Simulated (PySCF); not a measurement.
# C₄H₁₂BN: NMR shifts at several levels of theory

How much do the NMR shifts of C₄H₁₂BN (`CB(N)C(C)C`) depend on the level of theory, and what does each level cost?

Programs: PySCF 2.14.0, with density-fitted response routines of our own. Each step states its level of theory. These are calculated values for one molecule in the gas phase, unless marked as measured. Atoms are numbered from 0 throughout.

## (1) Starting geometry

18 atoms, charge 0, multiplicity 1; geometry from: GFN2-xTB.

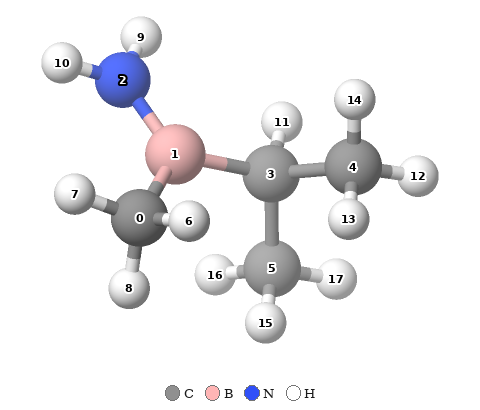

As it starts; carbon grey, boron pink, nitrogen blue, hydrogen white, atoms numbered; sticks join atoms by distance.

## (2) Optimising the geometry at PBE0-D3(BJ)/def2-SVP

Job settings and geometry (Å):

```
{"job": {"xc": "PBE0", "basis": "def2-SVP", "d3": "d3bj", "grid": 1, "kind": "geom"}, "charge": 0, "multiplicity": 1}
C      1.413676     0.719152    -1.113861
B      0.910266     0.053006     0.235638
N      1.821524    -0.222712     1.239490
C     -0.633056    -0.317811     0.478031
C     -1.527584     0.927484     0.447114
C     -1.143982    -1.332286    -0.552138
H      0.893170     1.653157    -1.314309
H      2.479801     0.936944    -1.105385
H      1.221466     0.071797    -1.967251
H      1.571234    -0.645622     2.118320
H      2.806025    -0.022376     1.172498
H     -0.752649    -0.775441     1.468674
H     -2.561827     0.665334     0.667367
H     -1.497313     1.392563    -0.535354
H     -1.194479     1.657972     1.181551
H     -1.100395    -0.911222    -1.553625
H     -0.537551    -2.235376    -0.534513
H     -2.177083    -1.608247    -0.343903
```

Log:

```text
step   0  E = -238.85775187  max force = 0.012530
step   1  E = -238.85970667  max force = 0.002030
step   2  E = -238.85972575  max force = 0.000590
step   3  E = -238.85972736  max force = 0.000289
optimisation converged
```

It took 21 s on 1 thread, shared host.

Along the way:

```csv
step,energy from step 0 (eV),largest force component (eV/Å)
0,0.0000,0.6443
1,-0.0532,0.1044
2,-0.0537,0.0303
3,-0.0538,0.0149
```

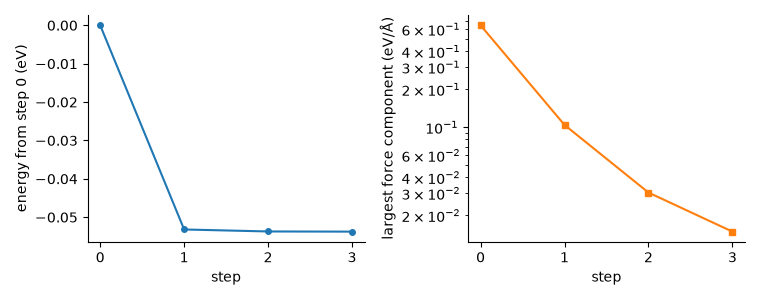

Energy and force, step by step.

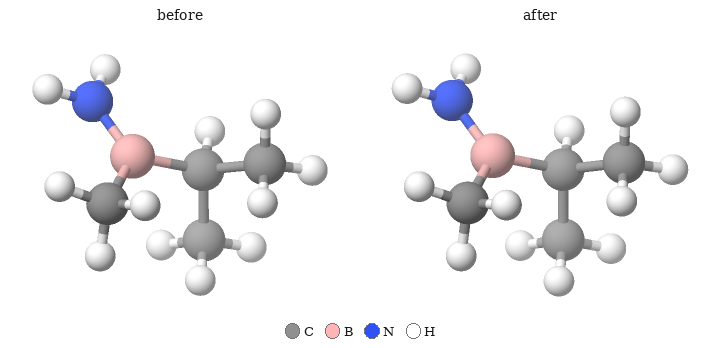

Before and after, at one scale.

Distances of close pairs at the start and the end, largest changes first:

```csv
bond,before (Å),after (Å),change (Å)
B1–N2,1.384,1.399,+0.016
C5–H15,1.087,1.102,+0.015
C4–H13,1.087,1.102,+0.015
C0–H6,1.088,1.103,+0.015
C0–H8,1.088,1.103,+0.015
C5–H16,1.088,1.102,+0.014
C5–H17,1.089,1.103,+0.014
C4–H12,1.089,1.103,+0.014
```

The final coordinates are the input of the step that follows.

```csv
at the end point,value
"rotational constants (GHz, main isotopes)","4.168, 2.306, 2.212"
dipole moment (D),1.62
```

## (3) Nuclear shieldings: WP04/pcSseg-1

Job settings and geometry (Å):

```
{"job": {"kind": "nmr", "xc": "WP04", "basis": "pcSseg-1", "pop": false}, "charge": 0, "multiplicity": 1}
C      1.570704     0.697749    -1.119650
B      1.068095     0.032476     0.225865
N      1.987424    -0.254717     1.240820
C     -0.471168    -0.324294     0.454227
C     -1.340514     0.935490     0.435988
C     -0.965009    -1.340128    -0.578554
H      1.029013     1.637380    -1.318691
H      2.648683     0.922942    -1.132675
H      1.356943     0.039911    -1.978854
H      1.720575    -0.681174     2.118737
H      2.976619    -0.054809     1.168094
H     -0.574046    -0.787022     1.454654
H     -2.398473     0.700585     0.642256
H     -1.305589     1.430652    -0.548316
H     -1.013634     1.673596     1.185771
H     -0.915655    -0.927366    -1.599574
H     -0.364445    -2.263725    -0.569040
H     -2.014693    -1.626103    -0.395922
```

Level: GIAO WP04/pcSseg-1 NMR shielding, non-relativistic, gas phase.

Log:

```text
coarse grid: 13936 points
cycle   1  E = -245.3753464108  dE =  2.244e-01  |g| = 8.941e-01  |ddm| = 3.568e+00
cycle   2  E = -245.2268940786  dE =  1.485e-01  |g| = 1.170e+00  |ddm| = 1.641e+00
cycle   3  E = -245.5707718772  dE = -3.439e-01  |g| = 8.472e-02  |ddm| = 1.009e+00
cycle   4  E = -245.5718636318  dE = -1.092e-03  |g| = 4.817e-02  |ddm| = 8.016e-02
cycle   5  E = -245.5723850185  dE = -5.214e-04  |g| = 8.286e-03  |ddm| = 3.572e-02
cycle   6  E = -245.5723985784  dE = -1.356e-05  |g| = 3.065e-03  |ddm| = 8.579e-03
cycle   7  E = -245.5724007859  dE = -2.207e-06  |g| = 4.532e-04  |ddm| = 2.473e-03
final grid: 131496 points
cycle   8  E = -245.6195498526  dE = -6.596e-05  |g| = 1.074e-02  |ddm| = 3.411e-02
cycle   9  E = -245.6195289258  dE =  2.093e-05  |g| = 1.434e-02  |ddm| = 1.775e-02
cycle  10  E = -245.6195776379  dE = -4.871e-05  |g| = 8.391e-04  |ddm| = 1.013e-02
cycle  11  E = -245.6195777622  dE = -1.243e-07  |g| = 3.841e-04  |ddm| = 7.290e-04
cycle  12  E = -245.6195777943  dE = -3.212e-08  |g| = 5.723e-05  |ddm| = 2.756e-04
cycle  13  E = -245.6195777950  dE = -6.191e-10  |g| = 2.678e-05  |ddm| = 7.141e-05
converged SCF energy = -245.6195777950

GIAO shielding tensors (ppm)
atom      isotropic    diamagn.    paramagn.     s11        s22        s33       span
  0 C      170.798     253.586     -82.787    164.448    169.922    178.025     13.577
  1 B       48.278     195.070    -146.792     14.060     25.643    105.130     91.069
  2 N      153.365     318.736    -165.371     81.370    174.484    204.242    122.872
  3 C      146.942     250.306    -103.364    144.053    145.443    151.331      7.278
  4 C      150.287     249.069     -98.782    139.982    140.723    170.156     30.173
  5 C      150.310     248.916     -98.606    139.830    141.036    170.062     30.232
  6 H       31.144      32.511      -1.367     26.761     30.911     35.759      8.998
  7 H       31.739      30.448       1.291     27.914     29.973     37.329      9.415
  8 H       31.174      32.206      -1.032     26.842     30.778     35.903      9.062
  9 H       28.303      32.249      -3.946     23.210     26.606     35.093     11.883
 10 H       28.259      30.423      -2.164     23.080     26.071     35.625     12.545
 11 H       31.063      34.472      -3.408     28.845     28.977     35.369      6.525
 12 H       30.608      30.442       0.166     26.996     28.199     36.630      9.634
 13 H       30.753      32.800      -2.048     27.141     30.032     35.085      7.944
 14 H       30.712      31.322      -0.609     26.782     28.641     36.714      9.932
 15 H       30.761      32.722      -1.961     27.162     30.055     35.065      7.903
 16 H       30.714      31.130      -0.416     26.805     28.625     36.713      9.908
 17 H       30.615      30.352       0.264     26.988     28.216     36.643      9.655
```

Wall time 12 s (1 thread, shared host).

Shifts follow as δ = σ(reference) − σ, with reference shieldings (ppm) from runs at the same level and on the same kind of geometry: 1H TMS 31.56, 13C TMS 172.4, 15N NH3 246.9, 11B BF3·OEt2 95.7. The references are single molecules in the gas phase, so shifts against H2O, NH3, PH3, H3PO4 or CFCl3 are not on the usual liquid scales and can be off by tens of ppm. Atoms listed in one row are averaged.

```csv
atoms,environment,σ (ppm),δ (ppm)
C3,sp3 CH bonded to B,146.9,25.5
"C4, C5",methyl carbon,150.3,22.1
C0,methyl carbon bonded to B,170.8,1.6
"H9, H10",hydrogen on a nitrogen bonded to B,28.28,3.28
"H12, H13, H14, H15, H16, H17",hydrogen on a methyl carbon,30.69,0.87
H11,hydrogen on an sp3 CH bonded to B,31.06,0.50
"H6, H7, H8",hydrogen on a methyl carbon bonded to B,31.35,0.21
B1,"boron bonded to 2 C, N",48.3,47.4
N2,"nitrogen bonded to B, 2 H",153.4,93.5
```

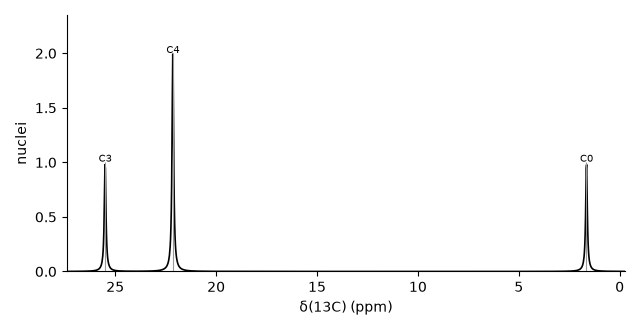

13C lines at the computed shifts, without couplings. Lines are broadened to a width of 0.10 ppm (Lorentzian).

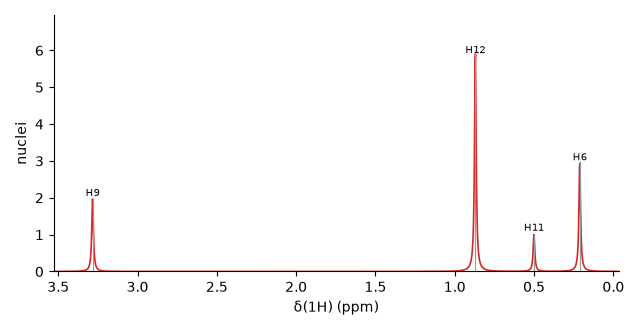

1H lines at the computed shifts, without couplings. Lines are broadened to a width of 0.01 ppm (Lorentzian).

## (4) NMR shieldings: B97-2/pcSseg-1

Same as in step 3 but for these lines:

```diff
@@ -1,2 +1,2 @@
-{"job": {"kind": "nmr", "xc": "WP04", "basis": "pcSseg-1", "pop": false}, "charge": 0, "multiplicity": 1}
+{"job": {"kind": "nmr", "xc": "B97-2", "basis": "pcSseg-1", "pop": false}, "charge": 0, "multiplicity": 1}
 C      1.570704     0.697749    -1.119650
```

Level: GIAO B97-2/pcSseg-1 NMR shielding, non-relativistic, gas phase.

Log:

```text
coarse grid: 13936 points
cycle   1  E = -239.0979448266  dE =  2.751e-01  |g| = 5.585e-01  |ddm| = 3.458e+00
cycle   2  E = -239.0673202753  dE =  3.062e-02  |g| = 6.688e-01  |ddm| = 1.093e+00
cycle   3  E = -239.1812363051  dE = -1.139e-01  |g| = 3.426e-02  |ddm| = 6.132e-01
cycle   4  E = -239.1814148262  dE = -1.785e-04  |g| = 2.046e-02  |ddm| = 3.967e-02
cycle   5  E = -239.1815055513  dE = -9.073e-05  |g| = 5.280e-03  |ddm| = 1.594e-02
cycle   6  E = -239.1815113109  dE = -5.760e-06  |g| = 1.486e-03  |ddm| = 4.798e-03
final grid: 131496 points
cycle   7  E = -239.2033349798  dE = -5.923e-05  |g| = 3.188e-03  |ddm| = 2.642e-02
cycle   8  E = -239.2033328871  dE =  2.093e-06  |g| = 4.384e-03  |ddm| = 6.687e-03
cycle   9  E = -239.2033376381  dE = -4.751e-06  |g| = 3.766e-04  |ddm| = 3.553e-03
cycle  10  E = -239.2033376568  dE = -1.869e-08  |g| = 2.287e-04  |ddm| = 4.378e-04
cycle  11  E = -239.2033376690  dE = -1.221e-08  |g| = 3.099e-05  |ddm| = 2.018e-04
cycle  12  E = -239.2033376692  dE = -2.041e-10  |g| = 9.162e-06  |ddm| = 3.222e-05
converged SCF energy = -239.2033376692

GIAO shielding tensors (ppm)
atom      isotropic    diamagn.    paramagn.     s11        s22        s33       span
  0 C      183.219     252.497     -69.278    176.702    182.463    190.491     13.789
  1 B       56.731     193.717    -136.986     22.924     33.519    113.751     90.827
  2 N      161.023     316.621    -155.597     86.576    182.908    213.586    127.011
  3 C      159.829     248.343     -88.514    155.072    158.156    166.259     11.187
  4 C      162.155     247.861     -85.706    151.347    152.391    182.726     31.379
  5 C      162.175     247.745     -85.570    151.229    152.676    182.620     31.391
  6 H       30.921      31.560      -0.639     26.160     30.593     36.010      9.851
  7 H       31.577      30.376       1.201     27.524     29.575     37.634     10.110
  8 H       30.955      31.333      -0.379     26.244     30.448     36.172      9.928
  9 H       27.993      31.884      -3.892     22.902     25.903     35.174     12.272
 10 H       27.955      30.377      -2.422     22.736     25.391     35.739     13.003
 11 H       30.836      33.982      -3.147     28.404     28.564     35.540      7.136
 12 H       30.372      30.263       0.108     26.495     27.789     36.831     10.336
 13 H       30.558      31.800      -1.242     26.688     29.828     35.158      8.470
 14 H       30.447      30.734      -0.287     26.150     28.251     36.939     10.789
 15 H       30.565      31.742      -1.177     26.705     29.853     35.137      8.432
 16 H       30.448      30.599      -0.151     26.175     28.232     36.937     10.762
 17 H       30.379      30.189       0.191     26.487     27.806     36.846     10.359
```

Run time: 12 s. Hardware: 1 thread, shared host.

In short: δ C3 23.9, C4 21.5, C0 0.5, B1 45.1, H9 3.40, H12 0.91 ppm (means over like atoms).

## (5) Nuclear shieldings: BHandHLYP/pcSseg-1

Same as in step 4 but for these lines:

```diff
@@ -1,2 +1,2 @@
-{"job": {"kind": "nmr", "xc": "B97-2", "basis": "pcSseg-1", "pop": false}, "charge": 0, "multiplicity": 1}
+{"job": {"kind": "nmr", "xc": "BHandHLYP", "basis": "pcSseg-1", "pop": false}, "charge": 0, "multiplicity": 1}
 C      1.570704     0.697749    -1.119650
```

Level: GIAO BHandHLYP/pcSseg-1 NMR shielding, non-relativistic, gas phase.

Log:

```text
coarse grid: 13936 points
cycle   1  E = -239.0526090706  dE =  4.750e-01  |g| = 4.352e-01  |ddm| = 3.395e+00
cycle   2  E = -239.0769521381  dE = -2.434e-02  |g| = 3.434e-01  |ddm| = 6.302e-01
cycle   3  E = -239.1049219763  dE = -2.797e-02  |g| = 3.818e-02  |ddm| = 2.972e-01
cycle   4  E = -239.1052321914  dE = -3.102e-04  |g| = 1.756e-02  |ddm| = 3.789e-02
cycle   5  E = -239.1052996539  dE = -6.746e-05  |g| = 2.974e-03  |ddm| = 1.223e-02
cycle   6  E = -239.1053016349  dE = -1.981e-06  |g| = 7.789e-04  |ddm| = 2.826e-03
final grid: 131496 points
cycle   7  E = -239.1339415493  dE = -2.046e-05  |g| = 4.125e-03  |ddm| = 1.495e-02
cycle   8  E = -239.1339425895  dE = -1.040e-06  |g| = 3.620e-03  |ddm| = 5.619e-03
cycle   9  E = -239.1339456928  dE = -3.103e-06  |g| = 1.643e-04  |ddm| = 2.656e-03
cycle  10  E = -239.1339456986  dE = -5.748e-09  |g| = 1.086e-04  |ddm| = 2.333e-04
cycle  11  E = -239.1339457012  dE = -2.684e-09  |g| = 1.842e-05  |ddm| = 8.160e-05
cycle  12  E = -239.1339457013  dE = -1.006e-10  |g| = 7.795e-06  |ddm| = 2.184e-05
converged SCF energy = -239.1339457013

GIAO shielding tensors (ppm)
atom      isotropic    diamagn.    paramagn.     s11        s22        s33       span
  0 C      183.584     251.838     -68.254    177.405    182.229    191.117     13.712
  1 B       55.788     192.263    -136.475     21.395     31.530    114.439     93.045
  2 N      163.021     316.792    -153.771     85.304    185.343    218.416    133.111
  3 C      161.078     247.587     -86.509    155.323    159.627    168.284     12.961
  4 C      162.902     246.950     -84.048    152.116    153.467    183.122     31.006
  5 C      162.922     246.832     -83.910    152.066    153.691    183.008     30.942
  6 H       31.010      31.519      -0.509     26.179     30.606     36.245     10.066
  7 H       31.613      30.361       1.252     27.349     29.628     37.862     10.513
  8 H       31.041      31.291      -0.250     26.266     30.461     36.397     10.131
  9 H       28.122      31.789      -3.667     22.737     26.080     35.548     12.811
 10 H       28.081      30.323      -2.241     22.605     25.505     36.134     13.529
 11 H       31.017      33.975      -2.958     28.557     28.599     35.895      7.338
 12 H       30.444      30.261       0.182     26.439     27.852     37.041     10.602
 13 H       30.642      31.733      -1.091     26.690     29.849     35.387      8.696
 14 H       30.542      30.671      -0.130     26.130     28.326     37.169     11.040
 15 H       30.648      31.674      -1.025     26.708     29.873     35.365      8.657
 16 H       30.543      30.541       0.002     26.155     28.306     37.168     11.013
 17 H       30.451      30.188       0.264     26.431     27.868     37.055     10.624
```

It took 12 s on 1 thread, shared host.

This run: δ C3 22.9, C4 21.1, C0 0.4, B1 48.8, H9 3.34, H12 0.90 ppm (means over like atoms).

[end of part 1 of 2]
